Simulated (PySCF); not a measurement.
**CH6B2O2: NMR shifts, electronic excitations and K edges in gas and solvents**

Aim: compute the NMR shifts, electronic excitations and K edges of CH6B2O2 (`BOBOC`), and see what a dielectric continuum does where one was used.

The runs use PySCF 2.14.0, with density-fitted response routines of our own; the level of theory stands in each step. All values are computed, except where a source is named. Atoms count from 0, in the outputs and in this text.

### Step 1. The molecule as given

11 atoms, charge 0, multiplicity 1; geometry from: GFN2-xTB. The atoms were then displaced at random by about 0.01 Å, so the start is not that level's minimum.

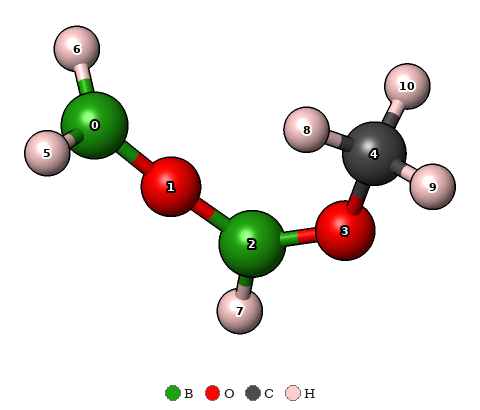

The starting geometry (boron green, oxygen red, carbon dark grey, hydrogen pink), atoms numbered; sticks join atoms by distance.

### Step 2. Geometry optimisation at PBE0-D3(BJ)/def2-SVP

The job: settings as JSON, then the geometry in Å.

```
{"job": {"xc": "PBE0", "basis": "def2-SVP", "d3": "d3bj", "grid": 1, "shake": 0.01, "kind": "geom"}, "charge": 0, "multiplicity": 1}
B      2.030250    -0.397600     0.216560
O      1.050180     0.306230    -0.349050
B      0.004150     0.951450    -0.872780
O     -1.226010     0.689170    -0.541360
C     -1.640760    -0.320610     0.370290
H      2.482760     0.015720     1.222530
H      2.406770    -1.367360    -0.298490
H      0.197300     1.820710    -1.652300
H     -0.831550    -0.551920     1.095140
H     -2.504750     0.050740     0.947760
H     -1.930220    -1.222370    -0.153970
```

Launch:

```bash
$ OMP_NUM_THREADS=1 python probes_run.py task.json out
```

The driver reads the jobs from task.json and runs them one after another.

Output:

```text
step   0  E = -241.50429995  max force = 0.052951
step   1  E = -241.50860723  max force = 0.022403
step   2  E = -241.50890637  max force = 0.012905
step   3  E = -241.50928059  max force = 0.009374
step   4  E = -241.50960224  max force = 0.001521
step   5  E = -241.50961821  max force = 0.000767
step   6  E = -241.50963151  max force = 0.000761
step   7  E = -241.50964609  max force = 0.001480
step   8  E = -241.50966759  max force = 0.001952
step   9  E = -241.50968496  max force = 0.001291
step  10  E = -241.50969247  max force = 0.000238
optimisation converged
```

It took 27 s on 1 thread of AMD EPYC 7B13, shared host; peak memory 0.41 GiB.

Step by step:

| step | energy from step 0 (eV) | largest force component (eV/Å) |
| --- | --- | --- |
| 0 | 0.0000 | 2.7229 |
| 1 | -0.1172 | 1.1520 |
| 2 | -0.1253 | 0.6636 |
| 3 | -0.1355 | 0.4820 |
| 4 | -0.1443 | 0.0782 |
| 5 | -0.1447 | 0.0394 |
| 6 | -0.1451 | 0.0391 |
| 7 | -0.1455 | 0.0761 |
| 8 | -0.1461 | 0.1004 |
| 9 | -0.1465 | 0.0664 |
| 10 | -0.1467 | 0.0122 |

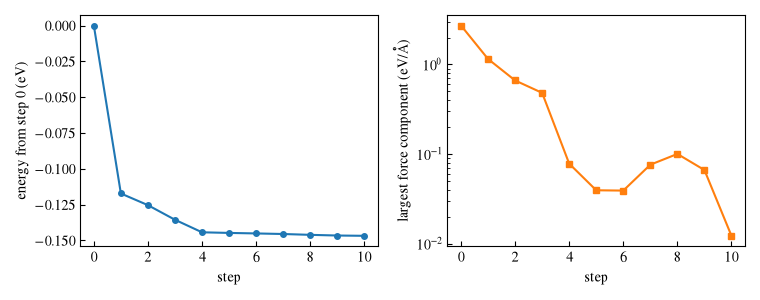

Energy and largest force along the relaxation.

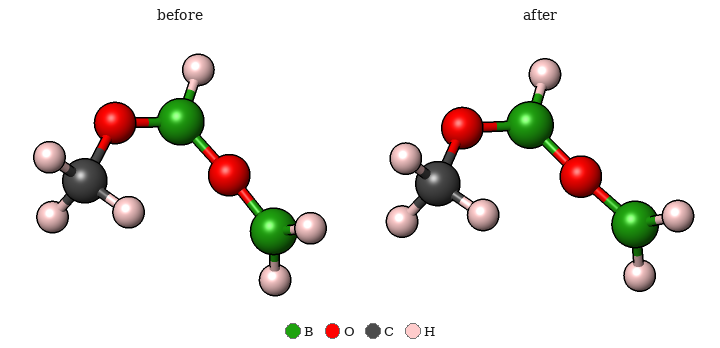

The geometry before (left) and after (right).

Distances of close pairs at the start and the end, largest changes first:

| bond | before (Å) | after (Å) | change (Å) |
| --- | --- | --- | --- |
| B0–H6 | 1.161 | 1.212 | +0.052 |
| B2–O3 | 1.301 | 1.347 | +0.047 |
| B0–H5 | 1.178 | 1.212 | +0.034 |
| B2–H7 | 1.183 | 1.205 | +0.022 |
| C4–H10 | 1.083 | 1.102 | +0.019 |
| O3–C4 | 1.422 | 1.404 | -0.018 |
| O1–B2 | 1.336 | 1.352 | +0.016 |
| C4–H8 | 1.111 | 1.101 | -0.009 |

The final coordinates are the input of the step that follows.

| at the end point | value |
| --- | --- |
| point group (found at 0.08 Å tolerance) | C1 |
| rotational constants (GHz, main isotopes) | 12.091, 3.225, 2.649 |
| dipole moment (D) | 1.46 |

### Step 3. Nuclear shieldings: PBE0/pcSseg-1 in chloroform

The job: settings as JSON, then the geometry in Å.

```
{"job": {"kind": "nmr", "xc": "PBE0", "basis": "pcSseg-1", "solvent": "chloroform", "pop": true}, "charge": 0, "multiplicity": 1}
B      1.758159    -0.581538     0.413118
O      0.627073    -0.055459    -0.056352
B     -0.438959     0.532695    -0.644572
O     -1.702454     0.235397    -0.283457
C     -2.041715    -0.691030     0.715918
H      2.300307    -0.056077     1.361654
H      2.203175    -1.581409    -0.108413
H     -0.270360     1.351617    -1.512738
H     -1.193269    -0.925066     1.377978
H     -2.859048    -0.273079     1.321801
H     -2.397138    -1.626688     0.255658
```

Level: GIAO PBE0/pcSseg-1 NMR shielding, non-relativistic, IEF-PCM chloroform.

Output:

```text
coarse grid: 9152 points
cycle   1  E = -241.5153564837  dE =  4.858e-01  |g| = 7.419e-01  |ddm| = 2.644e+00
cycle   2  E = -241.3825275306  dE =  1.328e-01  |g| = 1.137e+00  |ddm| = 1.162e+00
cycle   3  E = -241.6110697563  dE = -2.285e-01  |g| = 6.395e-02  |ddm| = 7.663e-01
cycle   4  E = -241.6115706791  dE = -5.009e-04  |g| = 4.229e-02  |ddm| = 5.466e-02
cycle   5  E = -241.6118670420  dE = -2.964e-04  |g| = 9.844e-03  |ddm| = 2.572e-02
cycle   6  E = -241.6118839425  dE = -1.690e-05  |g| = 1.599e-03  |ddm| = 6.327e-03
cycle   7  E = -241.6118845375  dE = -5.950e-07  |g| = 2.968e-04  |ddm| = 1.282e-03
final grid: 88272 points
cycle   8  E = -241.6603017709  dE = -2.604e-05  |g| = 1.012e-02  |ddm| = 1.653e-02
cycle   9  E = -241.6602843703  dE =  1.740e-05  |g| = 1.447e-02  |ddm| = 1.169e-02
cycle  10  E = -241.6603199450  dE = -3.557e-05  |g| = 9.465e-04  |ddm| = 7.557e-03
cycle  11  E = -241.6603201467  dE = -2.017e-07  |g| = 1.891e-04  |ddm| = 7.978e-04
cycle  12  E = -241.6603201530  dE = -6.310e-09  |g| = 7.483e-05  |ddm| = 1.393e-04
cycle  13  E = -241.6603201538  dE = -7.604e-10  |g| = 3.444e-05  |ddm| = 5.368e-05
cycle  14  E = -241.6603201540  dE = -2.398e-10  |g| = 3.507e-06  |ddm| = 2.490e-05
converged SCF energy = -241.6603201540

GIAO shielding tensors (ppm)
atom      isotropic    diamagn.    paramagn.     s11        s22        s33       span
  0 B       57.044     195.309    -138.266      8.185     56.461    106.485     98.300
  1 O       55.977     392.977    -337.001    -75.093     44.959    198.064    273.157
  2 B       80.203     198.913    -118.710     59.970     84.653     95.985     36.015
  3 O      222.366     393.506    -171.140     90.982    228.128    347.987    257.006
  4 C      133.873     245.234    -111.361    102.641    116.947    182.031     79.391
  5 H       25.870      29.662      -3.792     25.187     25.831     26.591      1.404
  6 H       25.869      29.612      -3.742     25.175     25.821     26.612      1.437
  7 H       26.924      29.813      -2.889     24.001     26.343     30.428      6.426
  8 H       27.177      30.192      -3.014     23.000     27.058     31.474      8.474
  9 H       27.563      27.397       0.165     23.638     25.683     33.366      9.728
 10 H       27.634      28.051      -0.416     23.856     25.335     33.711      9.855
```

Run time: 7.1 s. Hardware: 1 thread of AMD EPYC 7B13, shared host; peak memory 0.57 GiB.

Shifts follow as δ = σ(reference) − σ, with reference shieldings (ppm) from runs at the same level and on the same kind of geometry: 1H TMS 31.25, 13C TMS 185.2, 17O H2O 341.0, 11B BF3·OEt2 101.2. The references are single molecules in the same continuum, so shifts against H2O, NH3, PH3, H3PO4 or CFCl3 are not on the usual liquid scales and can be off by tens of ppm. Atoms listed in one row are averaged.

| atoms | environment | σ (ppm) | δ (ppm) |
| --- | --- | --- | --- |
| C4 | methyl carbon bonded to O | 133.9 | 51.3 |
| H5, H6 | hydrogen on a boron bonded to O | 25.87 | 5.38 |
| H7 | hydrogen on a boron bonded to 2 O | 26.92 | 4.32 |
| H8, H9, H10 | hydrogen on a methyl carbon bonded to O | 27.46 | 3.79 |
| B0 | boron bonded to O, 2 H | 57.0 | 44.2 |
| B2 | boron bonded to 2 O, H | 80.2 | 21.0 |
| O1 | oxygen bonded to 2 B | 56.0 | 285.0 |
| O3 | oxygen bonded to C, B | 222.4 | 118.6 |

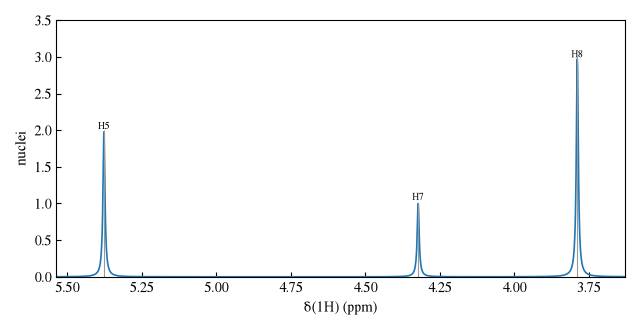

1H lines at the computed shifts, without couplings. Lines are broadened to a width of 0.01 ppm (Lorentzian).

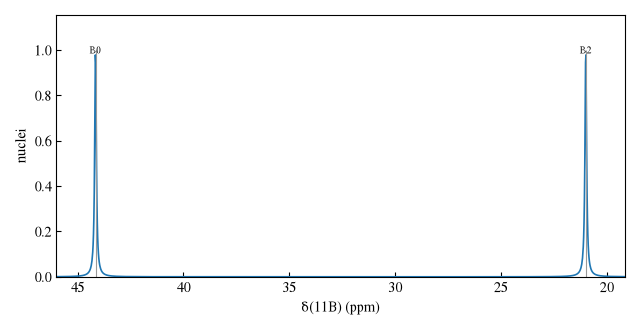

11B lines at the computed shifts, without couplings. Lines are broadened to a width of 0.09 ppm (Lorentzian).

Charges from the same density, by scheme (e):

| atoms | Mulliken | IAO | Hirshfeld | ESP fit |
| --- | --- | --- | --- | --- |
| B0 | 0.29 | 0.18 | 0.19 | 0.31 |
| O1 | -0.41 | -0.37 | -0.18 | -0.20 |
| B2 | 0.47 | 0.38 | 0.23 | 0.43 |
| O3 | -0.50 | -0.39 | -0.18 | -0.40 |
| C4 | -0.05 | -0.20 | -0.03 | -0.07 |

ESP fit charges:

| atom | value (e) |
| --- | --- |
| B0 | 0.31 |
| O1 | -0.20 |
| B2 | 0.43 |
| O3 | -0.40 |
| C4 | -0.07 |
| H5 | -0.12 |
| H6 | -0.12 |
| H7 | -0.12 |
| H8 | 0.09 |
| H9 | 0.10 |
| H10 | 0.10 |

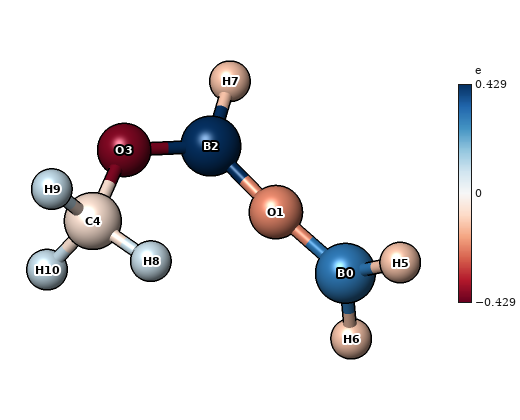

ESP fit charges, as colours on the atoms.

Mayer bond orders: B0–O1 1.21, O1–B2 1.03, B2–O3 1.24, O3–C4 0.87.

### Step 4. NMR shieldings: PBE0/pcSseg-1 in dichloromethane

The job, as its differences from that of step 3:

```diff
@@ -1,2 +1,2 @@
-{"job": {"kind": "nmr", "xc": "PBE0", "basis": "pcSseg-1", "solvent": "chloroform", "pop": true}, "charge": 0, "multiplicity": 1}
+{"job": {"kind": "nmr", "xc": "PBE0", "basis": "pcSseg-1", "solvent": "dichloromethane", "pop": false}, "charge": 0, "multiplicity": 1}
 B      1.758159    -0.581538     0.413118
```

Level: GIAO PBE0/pcSseg-1 NMR shielding, non-relativistic, IEF-PCM dichloromethane.

Output:

```text
coarse grid: 9152 points
cycle   1  E = -241.5161351039  dE =  4.851e-01  |g| = 7.411e-01  |ddm| = 2.644e+00
cycle   2  E = -241.3847480345  dE =  1.314e-01  |g| = 1.133e+00  |ddm| = 1.154e+00
cycle   3  E = -241.6115550345  dE = -2.268e-01  |g| = 6.432e-02  |ddm| = 7.587e-01
cycle   4  E = -241.6120500422  dE = -4.950e-04  |g| = 4.306e-02  |ddm| = 5.490e-02
cycle   5  E = -241.6123576663  dE = -3.076e-04  |g| = 9.553e-03  |ddm| = 2.588e-02
cycle   6  E = -241.6123736451  dE = -1.598e-05  |g| = 1.565e-03  |ddm| = 6.234e-03
cycle   7  E = -241.6123742161  dE = -5.710e-07  |g| = 2.992e-04  |ddm| = 1.260e-03
final grid: 88272 points
cycle   8  E = -241.6607904596  dE = -2.610e-05  |g| = 1.012e-02  |ddm| = 1.652e-02
cycle   9  E = -241.6607731347  dE =  1.732e-05  |g| = 1.445e-02  |ddm| = 1.168e-02
cycle  10  E = -241.6608086159  dE = -3.548e-05  |g| = 9.432e-04  |ddm| = 7.538e-03
cycle  11  E = -241.6608088149  dE = -1.989e-07  |g| = 1.907e-04  |ddm| = 7.832e-04
cycle  12  E = -241.6608088213  dE = -6.375e-09  |g| = 7.559e-05  |ddm| = 1.401e-04
cycle  13  E = -241.6608088220  dE = -7.807e-10  |g| = 3.424e-05  |ddm| = 5.405e-05
cycle  14  E = -241.6608088223  dE = -2.377e-10  |g| = 3.427e-06  |ddm| = 2.482e-05
converged SCF energy = -241.6608088223

GIAO shielding tensors (ppm)
atom      isotropic    diamagn.    paramagn.     s11        s22        s33       span
  0 B       57.132     195.289    -138.157      8.446     56.475    106.476     98.029
  1 O       56.267     392.956    -336.689    -74.404     45.250    197.955    272.358
  2 B       80.230     198.918    -118.688     59.994     84.723     95.972     35.978
  3 O      222.395     393.655    -171.260     90.996    228.009    348.180    257.184
  4 C      133.798     245.263    -111.465    102.438    116.775    182.179     79.741
  5 H       25.877      29.671      -3.794     25.194     25.836     26.602      1.408
  6 H       25.877      29.621      -3.744     25.181     25.826     26.623      1.441
  7 H       26.936      29.835      -2.899     24.013     26.356     30.438      6.425
  8 H       27.141      30.140      -2.999     22.962     27.017     31.445      8.483
  9 H       27.547      27.380       0.167     23.622     25.660     33.360      9.739
 10 H       27.612      28.027      -0.415     23.837     25.304     33.694      9.857
```

Wall time 5.7 s (1 thread of AMD EPYC 7B13, shared host); peak memory 0.57 GiB.

In short: δ C4 51.5, B0 44.1, B2 21.0, O1 285.8, H5 5.37, H7 4.31 ppm (means over like atoms).

### Step 5. TDDFT and polarisability: CAM-B3LYP/def2-SVPD

The job, as its differences from that of step 4:

```diff
@@ -1,2 +1,2 @@
-{"job": {"kind": "nmr", "xc": "PBE0", "basis": "pcSseg-1", "solvent": "dichloromethane", "pop": false}, "charge": 0, "multiplicity": 1}
+{"job": {"kind": "uv", "xc": "CAM-B3LYP", "basis": "def2-SVPD", "dynamic": true, "nstates": 6, "ntriplets": 0}, "charge": 0, "multiplicity": 1}
 B      1.758159    -0.581538     0.413118
```

Level: TDDFT CAM-B3LYP/def2-SVPD, vertical, gas phase, core orbitals frozen in the response.

Output:

```text
coarse grid: 9152 points
cycle   1  E = -241.5318380308  dE =  5.430e-01  |g| = 7.680e-01  |ddm| = 4.477e+00
cycle   2  E = -241.4661735020  dE =  6.566e-02  |g| = 1.005e+00  |ddm| = 1.533e+00
cycle   3  E = -241.6445005824  dE = -1.783e-01  |g| = 3.898e-02  |ddm| = 7.711e-01
cycle   4  E = -241.6448547775  dE = -3.542e-04  |g| = 1.993e-02  |ddm| = 9.650e-02
cycle   5  E = -241.6449190416  dE = -6.426e-05  |g| = 1.004e-02  |ddm| = 3.286e-02
cycle   6  E = -241.6449368550  dE = -1.781e-05  |g| = 1.582e-03  |ddm| = 9.030e-03
cycle   7  E = -241.6449374285  dE = -5.735e-07  |g| = 3.909e-04  |ddm| = 3.036e-03
final grid: 88272 points
cycle   8  E = -241.7006313429  dE = -2.633e-05  |g| = 1.847e-03  |ddm| = 6.104e-02
cycle   9  E = -241.7006316645  dE = -3.216e-07  |g| = 1.576e-03  |ddm| = 6.988e-03
cycle  10  E = -241.7006321994  dE = -5.349e-07  |g| = 1.958e-04  |ddm| = 1.991e-03
cycle  11  E = -241.7006322032  dE = -3.794e-09  |g| = 1.669e-04  |ddm| = 4.164e-04
cycle  12  E = -241.7006322085  dE = -5.307e-09  |g| = 1.273e-05  |ddm| = 1.530e-04
cycle  13  E = -241.7006322086  dE = -3.496e-11  |g| = 1.088e-05  |ddm| = 3.390e-05
converged SCF energy = -241.7006322086

Static polarisability (au): isotropic 50.530, principal 42.327 49.013 60.249

Singlet excitations
state   eV       nm        f      main configurations
  1   5.7761    214.7   0.00001   H->L 0.86, H-2->L 0.10
  2   7.8867    157.2   0.00849   H->L+1 0.89
  3   8.0395    154.2   0.24416   H->L+2 0.82, H-1->L 0.09
  4   8.3000    149.4   0.00287   H-2->L 0.74, H->L 0.10
  5   8.3934    147.7   0.01313   H-1->L 0.61, H-3->L 0.20, H->L+2 0.10
  6   8.5023    145.8   0.02929   H-1->L+2 0.88
```

Wall time 12 s (1 thread of AMD EPYC 7B13, shared host); peak memory 0.7 GiB.

Frontier orbitals and where they lie:

| orbital | eV | atoms |
| --- | --- | --- |
| HOMO−3 | -11.39 | O1 30 %, B2 20 %, O3 18 % |
| HOMO−2 | -10.95 | O3 34 %, C4 16 %, B0 11 % |
| HOMO−1 | -10.91 | O3 44 %, C4 16 %, B2 11 % |
| HOMO | -9.76 | O1 26 %, B0 21 %, O3 18 % |
| LUMO | 0.23 | B0 44 %, O1 24 %, H5 12 % |
| LUMO+1 | 0.97 | B2 35 %, B0 29 %, C4 12 % |
| LUMO+2 | 1.42 | O1 28 %, B2 28 %, O3 22 % |

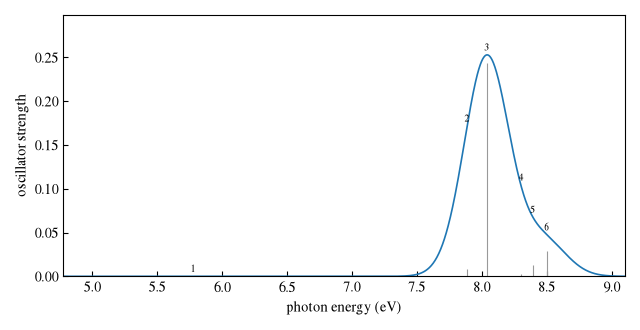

Absorption spectrum from the 6 singlet states computed; above the last one it falls off for lack of states. Lines are broadened to a width of 0.40 eV (Gaussian).

Ground-state properties from the same run:

| property | computed |
| --- | --- |
| dipole moment (D) | 1.33 |
| polarisability (Å³) | 7.49 |
| HOMO–LUMO gap (eV) | 9.99 |
| −ε(HOMO) (eV) | 9.76 |
| C6 with itself (au) | 1072 |

### Step 6. TDDFT and polarisability: CAM-B3LYP/def2-SVPD in chloroform

The job, as its differences from that of step 5:

```diff
@@ -1,2 +1,2 @@
-{"job": {"kind": "uv", "xc": "CAM-B3LYP", "basis": "def2-SVPD", "dynamic": true, "nstates": 6, "ntriplets": 0}, "charge": 0, "multiplicity": 1}
+{"job": {"kind": "uv", "xc": "CAM-B3LYP", "basis": "def2-SVPD", "solvent": "chloroform", "nstates": 6, "ntriplets": 0}, "charge": 0, "multiplicity": 1}
 B      1.758159    -0.581538     0.413118
```

With the program's defaults for keys left out, this is: TDDFT CAM-B3LYP/def2-SVPD, vertical, IEF-PCM chloroform (non-equilibrium linear response), core orbitals frozen in the response.

Output:

```text
coarse grid: 9152 points
cycle   1  E = -241.5358932861  dE =  5.392e-01  |g| = 7.632e-01  |ddm| = 4.480e+00
cycle   2  E = -241.4741138191  dE =  6.178e-02  |g| = 9.911e-01  |ddm| = 1.525e+00
cycle   3  E = -241.6468237647  dE = -1.727e-01  |g| = 3.855e-02  |ddm| = 7.611e-01
cycle   4  E = -241.6471402386  dE = -3.165e-04  |g| = 2.371e-02  |ddm| = 9.363e-02
cycle   5  E = -241.6472309162  dE = -9.068e-05  |g| = 9.961e-03  |ddm| = 3.144e-02
cycle   6  E = -241.6472488357  dE = -1.792e-05  |g| = 1.303e-03  |ddm| = 1.037e-02
cycle   7  E = -241.6472492698  dE = -4.342e-07  |g| = 3.814e-04  |ddm| = 3.055e-03
final grid: 88272 points
cycle   8  E = -241.7029328631  dE = -2.636e-05  |g| = 1.831e-03  |ddm| = 6.083e-02
cycle   9  E = -241.7029331998  dE = -3.367e-07  |g| = 1.536e-03  |ddm| = 6.973e-03
cycle  10  E = -241.7029337084  dE = -5.086e-07  |g| = 1.959e-04  |ddm| = 1.958e-03
cycle  11  E = -241.7029337126  dE = -4.172e-09  |g| = 1.619e-04  |ddm| = 4.049e-04
cycle  12  E = -241.7029337176  dE = -4.976e-09  |g| = 1.207e-05  |ddm| = 1.528e-04
cycle  13  E = -241.7029337176  dE = -3.229e-11  |g| = 1.084e-05  |ddm| = 3.163e-05
converged SCF energy = -241.7029337176

Static polarisability (au): isotropic 59.045, principal 50.214 57.122 69.799

Singlet excitations
state   eV       nm        f      main configurations
  1   5.7949    214.0   0.00001   H->L 0.84
  2   7.9151    156.6   0.04966   H->L+1 0.78, H->L+2 0.10
  3   7.9682    155.6   0.27887   H->L+2 0.74, H->L+1 0.10
  4   8.2865    149.6   0.00127   H-1->L 0.56, H-2->L 0.20, H->L 0.11
  5   8.4039    147.5   0.02507   H-2->L 0.44, H-3->L 0.26, H-1->L 0.15
  6   8.4690    146.4   0.03064   H-2->L+2 0.48, H-1->L+2 0.38
```

Run time: 11 s. Hardware: 1 thread of AMD EPYC 7B13, shared host; peak memory 0.74 GiB.

In short: HOMO -9.70 eV, LUMO 0.31 eV; lowest singlet 5.79 eV.

### Step 7. Ultraviolet spectrum: CAM-B3LYP/def2-SVPD in dichloromethane

The job, as its differences from that of step 6:

```diff
@@ -1,2 +1,2 @@
-{"job": {"kind": "uv", "xc": "CAM-B3LYP", "basis": "def2-SVPD", "solvent": "chloroform", "nstates": 6, "ntriplets": 0}, "charge": 0, "multiplicity": 1}
+{"job": {"kind": "uv", "xc": "CAM-B3LYP", "basis": "def2-SVPD", "solvent": "dichloromethane", "nstates": 6, "ntriplets": 0}, "charge": 0, "multiplicity": 1}
 B      1.758159    -0.581538     0.413118
```

Level: TDDFT CAM-B3LYP/def2-SVPD, vertical, IEF-PCM dichloromethane (non-equilibrium linear response), core orbitals frozen in the response.

Output:

```text
coarse grid: 9152 points
cycle   1  E = -241.5366481530  dE =  5.385e-01  |g| = 7.624e-01  |ddm| = 4.481e+00
cycle   2  E = -241.4754789844  dE =  6.117e-02  |g| = 9.889e-01  |ddm| = 1.525e+00
cycle   3  E = -241.6472964175  dE = -1.718e-01  |g| = 3.851e-02  |ddm| = 7.602e-01
cycle   4  E = -241.6476075577  dE = -3.111e-04  |g| = 2.428e-02  |ddm| = 9.311e-02
cycle   5  E = -241.6477030921  dE = -9.553e-05  |g| = 9.837e-03  |ddm| = 3.132e-02
cycle   6  E = -241.6477206498  dE = -1.756e-05  |g| = 1.270e-03  |ddm| = 1.059e-02
cycle   7  E = -241.6477210714  dE = -4.215e-07  |g| = 3.806e-04  |ddm| = 3.082e-03
final grid: 88272 points
cycle   8  E = -241.7034026244  dE = -2.637e-05  |g| = 1.830e-03  |ddm| = 6.078e-02
cycle   9  E = -241.7034029633  dE = -3.389e-07  |g| = 1.532e-03  |ddm| = 6.972e-03
cycle  10  E = -241.7034034686  dE = -5.053e-07  |g| = 1.974e-04  |ddm| = 1.954e-03
cycle  11  E = -241.7034034729  dE = -4.291e-09  |g| = 1.618e-04  |ddm| = 4.043e-04
cycle  12  E = -241.7034034779  dE = -4.973e-09  |g| = 1.208e-05  |ddm| = 1.542e-04
cycle  13  E = -241.7034034779  dE = -3.359e-11  |g| = 1.088e-05  |ddm| = 3.126e-05
converged SCF energy = -241.7034034779

Static polarisability (au): isotropic 60.914, principal 52.194 58.829 71.720

Singlet excitations
state   eV       nm        f      main configurations
  1   5.8046    213.6   0.00001   H->L 0.84, H-1->L 0.10
  2   7.9223    156.5   0.06536   H->L+1 0.73, H->L+2 0.14
  3   7.9692    155.6   0.26093   H->L+2 0.70, H->L+1 0.15
  4   8.2899    149.6   0.00093   H-1->L 0.73, H->L 0.11
  5   8.4129    147.4   0.02616   H-2->L 0.57, H-3->L 0.26
  6   8.4695    146.4   0.02997   H-2->L+2 0.75, H-1->L+2 0.11
```

It took 11 s on 1 thread of AMD EPYC 7B13, shared host; peak memory 0.74 GiB.

This run: HOMO -9.70 eV, LUMO 0.32 eV; lowest singlet 5.80 eV.

[end of part 1 of 2]
